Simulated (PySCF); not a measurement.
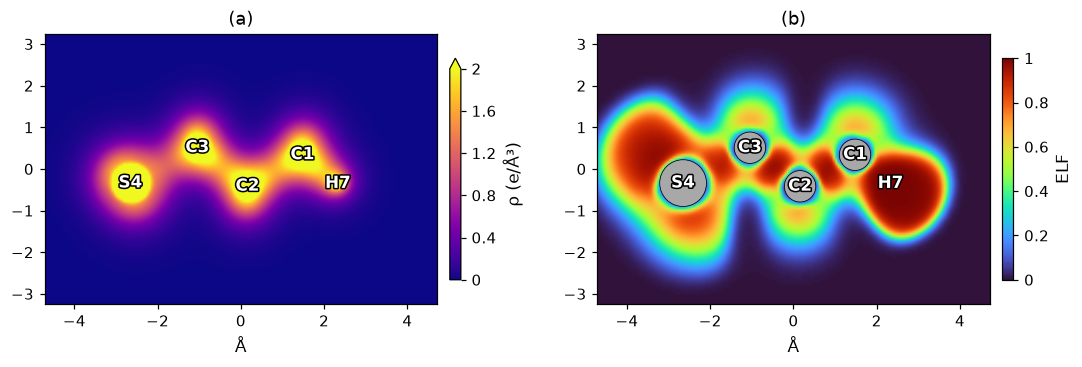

Figure. C3H8S (SMILES CCCS). (a) electron density; (b) electron localisation function on the plane of atoms C1, C2 and C3. Grey discs cover the atomic cores in the ELF map.

Geometry: PBE0-D3(BJ)/def2-SVP.

Level of theory: DFT single point, gas phase, functional M06-2X in PySCF.

```xyz
12

C    -1.5776   -0.1581   -0.0422
C    -0.1090   -0.5387    0.0701
C     0.8215    0.6128   -0.2748
S     2.5902    0.1909   -0.2396
H    -1.8346    0.1520   -1.0678
H    -1.8301    0.6785    0.6290
H    -2.2302   -1.0037    0.2219
H     0.1214   -1.3905   -0.5907
H     0.1117   -0.8834    1.0953
H     0.6377    1.4818    0.3774
H     0.6451    0.9545   -1.3077
H     2.6541   -0.0989    1.0782
```

Q: What does the map show?

A:
- The plane passes through C, S and H nuclei.
- C–C (1.52 Å): ρ is about 1.7 e/Å³ halfway; the ELF peaks at about 0.95 between the atoms: localised, covalent bonding.
- C–S (1.82 Å): the density is about 1.2 e/Å³ at the midpoint; the ELF peaks at about 0.90 between the atoms; a shared electron pair.
- C–H (1.10 Å): ρ at the midpoint is about 1.9 e/Å³; the ELF climbs to about 1 towards the hydrogen, as it does in any bond to H; a covalent bond by its length.
- The ELF also peaks beside S4, away from the bonds: lone-pair regions.

The PySCF run behind this (12 atoms in its input) took 17 s on one thread of Arm Neoverse V1, with a peak memory of 0.6 GiB. The host was shared with other jobs.
